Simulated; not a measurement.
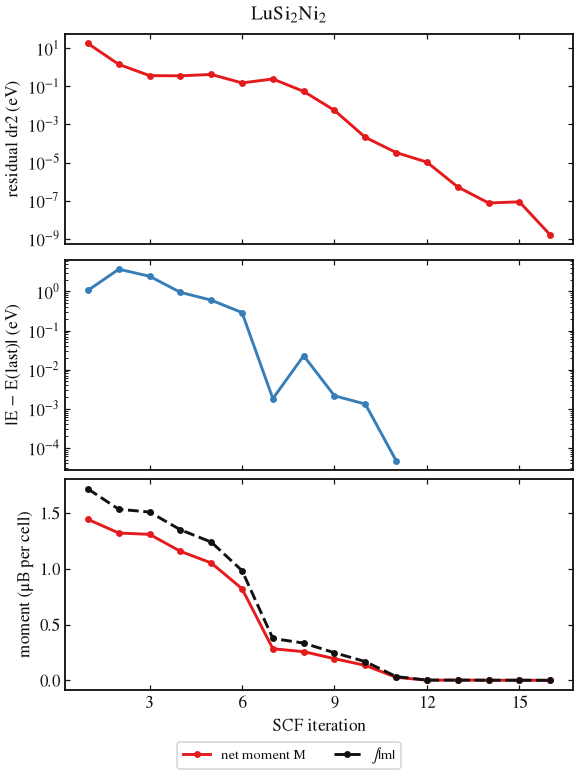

The plot shows the SCF iterations of a calculation: density residual dr2, distance of the Harris–Foulkes energy from its last value, magnetic moments. Energy differences below 3 × 10⁻⁶ eV aren't drawn. dr2 is the charge part; the magnetisation has a residual of its own.

LuSi2Ni2 (5 atoms in the cell), run with an electronic-structure code.

```
crystal:
  lattice:
    - [-1.9426746194, 1.9426746194, 4.7243730462]
    - [1.9426746194, -1.9426746194, 4.7243730462]
    - [1.9426746194, 1.9426746194, -4.7243730462]
  atoms:
    - { symbol: Lu, position: [0.0, 0.0, 0.0] }
    - { symbol: Ni, position: [0.75, 0.25, 0.5], spin: 0.8 }
    - { symbol: Ni, position: [0.25, 0.75, 0.5], spin: 0.8 }
    - { symbol: Si, position: [0.374623686, 0.374623686, 0.0] }
    - { symbol: Si, position: [0.625376314, 0.625376314, 0.0] }
basis:
  ecutwfc: 500
  ecutrho_ratio: 4
kpoints:
  mp_grid: { grid: [10, 10, 10], shift: [0.5, 0.5, 0.5] }
hamiltonian:
  xc: r2scan
scf:
  occupations: { method: gaussian, width: 0.05 }
  algorithm: direct_min
output:
  forces: true
  stress: true
magnetization:
  spin_polarized: true
```

Run as:
```bash
dft run input.yaml --threads 4 --pin off --max-ram 8192MiB --backend cpu --events-out ev --progress --plain --runs-dir out
```

How did this run end?

Answer. It did not finish: the time limit cut it off after 16 iterations. The residual goes from 18 at the first step to 1.6 × 10⁻⁹ at the last. From the first spectrum the program read the system as a metal and chose the Kerker preconditioner.

How do the moments develop?

Answer. The net moment goes from 1.4 to 0.0 μB per cell, though in an unconverged run this needn't be final.

Time and hardware: the run behind this (5 atoms in its input) was stopped at its time limit after 3.6 min of wall time on 4 threads of Arm Neoverse V1, with a peak memory of 2.2 GiB. The host was shared, so the time is rough. The program was a development build.
